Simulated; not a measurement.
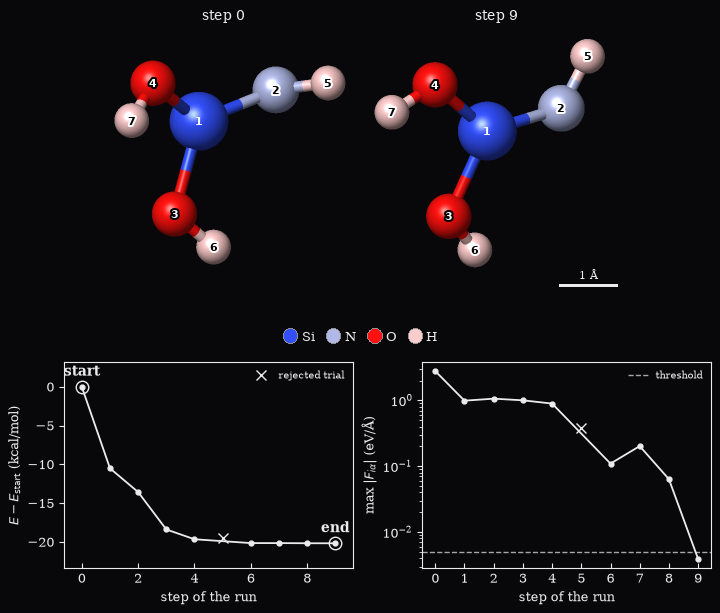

First and last geometry of a relaxation of SiNH3O2, with the history of the run. A ball-and-stick model, seen from a free direction.

It is one of the separated products of a reaction.

All numbers below come from an electronic-structure code, RKS PBE0-D4/def2-TZVP.

Input file:
```yaml
crystal:
  periodic: [false, false, false]
  atoms:
    - {symbol: Si, position_ang: [-0.493232, -0.188106, 0.066322]}
    - {symbol: N, position_ang: [-0.181880, -1.647037, 0.642904]}
    - {symbol: O, position_ang: [-0.811470, 0.142397, -1.531037]}
    - {symbol: O, position_ang: [-1.240280, 1.062968, 0.841956]}
    - {symbol: H, position_ang: [-0.855174, -2.318823, 0.968561]}
    - {symbol: H, position_ang: [-0.838743, -0.656289, -2.061978]}
    - {symbol: H, position_ang: [-1.816702, 1.586701, 0.282413]}
basis:
  gaussian: {orbitals: def2-TZVP}
hamiltonian: {xc: pbe0, dispersion: d4}
relax: {f_tol: 0.005, max_steps: 200}
```

Run as
```bash
dft run in.yaml --threads 8 --pin off --events-out ev --progress --plain --max-ram 19148MiB
```

Question: Read the history and describe the run.

Answer: It converged. After 8 accepted moves (9 points after the start) the energy has fallen by 20.2 kcal/mol. The largest force component goes from 2.8 to 0.0039 eV/Å. The line search rejected the trial step at point 5 of the run, counted from 0. H5 moves most after the best rigid fit: 0.56 Å. By element the largest moves are H 0.56 Å, Si 0.43 Å, N 0.42 Å, O 0.18 Å. Near-neighbour distances that change, for instance: Si1–O3 1.662 → 1.623 Å, Si1–O4 1.651 → 1.619 Å, Si1–N2 1.599 → 1.576 Å. Among the angles between lasting bonds that change: N2–Si1–O4 127.6° → 133.1°, O3–Si1–O4 102.4° → 106.0°, N2–Si1–O3 124.4° → 120.9°. Among other motions, groups turn about Si1–O4 by about 25°.

| step | E − E(0), kcal/mol | largest force component, eV/Å | note |
| --- | --- | --- | --- |
| 0 | 0.00 | 2.7789 |  |
| 1 | -10.51 | 0.9893 |  |
| 2 | -13.57 | 1.0615 |  |
| 3 | -18.39 | 1.0015 |  |
| 4 | -19.65 | 0.8938 |  |
| 5 | -19.50 | 0.3822 | rejected |
| 6 | -20.15 | 0.1097 |  |
| 7 | -20.15 | 0.2021 |  |
| 8 | -20.17 | 0.0637 |  |
| 9 | -20.17 | 0.0039 |  |

Cost: the PBE0-D4/def2-TZVP relaxation behind this (7 atoms in its input) took 11 s on 8 threads of Arm Neoverse V1. The host was shared with other jobs. The program was a development build.
